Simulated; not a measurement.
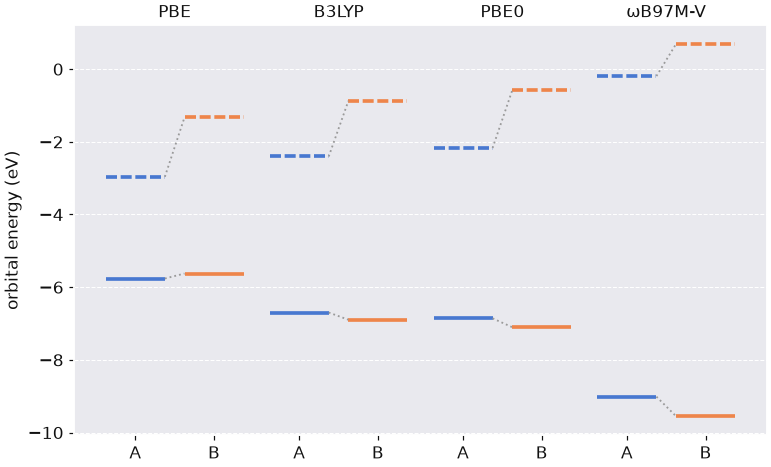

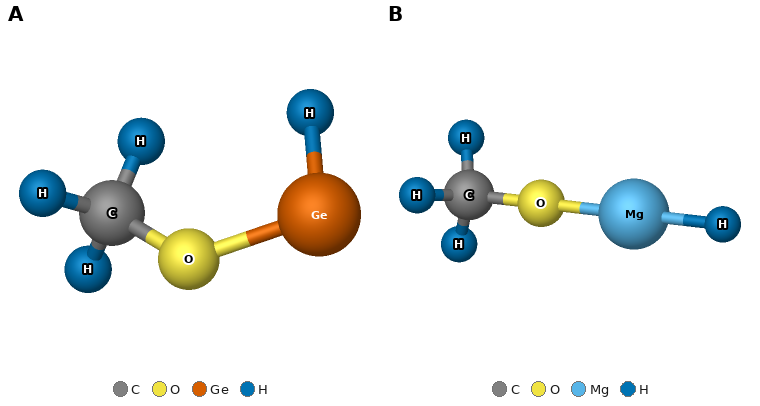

One change: A, CH₄GeO (SMILES C[O][GeH]), becomes B, CH₄MgO (SMILES C[O][MgH]). GeH on O is replaced by MgH. HOMO (solid) and LUMO (dashed) computed in def2-TZVPP at PBE0-D4/def2-TZVP geometries, both minima by their frequencies, gas phase. Empty levels above zero depend strongly on the basis.

What does the change do to HOMO and LUMO?

Answer. PBE: the HOMO rises by 0.14 eV, the LUMO rises by 1.64 eV, and the separation goes from 2.80 to 4.30 eV. B3LYP: the HOMO falls by 0.20 eV, the LUMO rises by 1.53 eV, and the separation goes from 4.29 to 6.02 eV. PBE0: the HOMO falls by 0.24 eV, the LUMO rises by 1.59 eV, and the separation goes from 4.69 to 6.52 eV. ωB97M-V: the HOMO falls by 0.54 eV, the LUMO rises by 0.89 eV, and the separation goes from 8.82 to 10.25 eV.

Do the functionals agree on the effect?

Answer. Not on every direction; the HOMO shift lies between −0.54 and 0.14 eV and the LUMO shift between 0.89 and 1.64 eV, while the separations themselves differ by up to 6.0 eV between functionals.
